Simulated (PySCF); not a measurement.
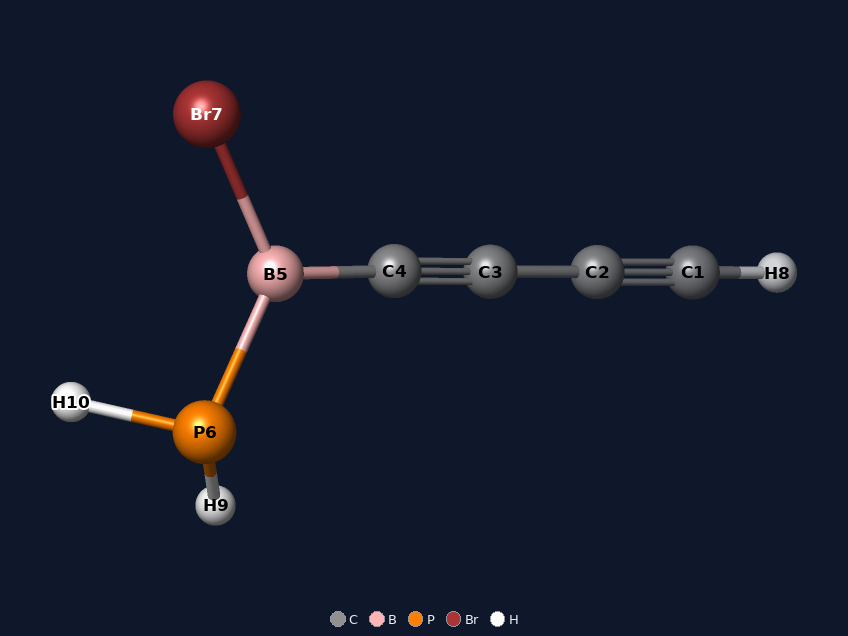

The computed structure is the end point of a PBE0-D3(BJ)/def2-SVP optimisation. No frequency run is at hand to confirm it as a minimum. Properties computed with delta-SCF UKS SCAN, pcX-2 on the ionised atom, pcseg-1 elsewhere, non-relativistic (PySCF 2.14.0).

Give the core-electron binding energies (to vacuum; p and d levels without spin–orbit splitting) of C1 1s, C2 1s, C3 1s, C4 1s, B5 1s, P6 1s, P6 2p.

```json
{"atom": "C1", "level": "1s", "binding energy (eV)": "290.5"}
{"atom": "C2", "level": "1s", "binding energy (eV)": "291.4"}
{"atom": "C3", "level": "1s", "binding energy (eV)": "291.1"}
{"atom": "C4", "level": "1s", "binding energy (eV)": "290.2"}
{"atom": "B5", "level": "1s", "binding energy (eV)": "196.6"}
{"atom": "P6", "level": "1s", "binding energy (eV)": "2144.1"}
{"atom": "P6", "level": "2p", "binding energy (eV)": "136.7"}
```

The PySCF run behind this (10 atoms in its input) needed 47 s (wall time) on one thread of Arm Neoverse V1, with a peak memory of 0.7 GiB. The host was shared with other jobs.
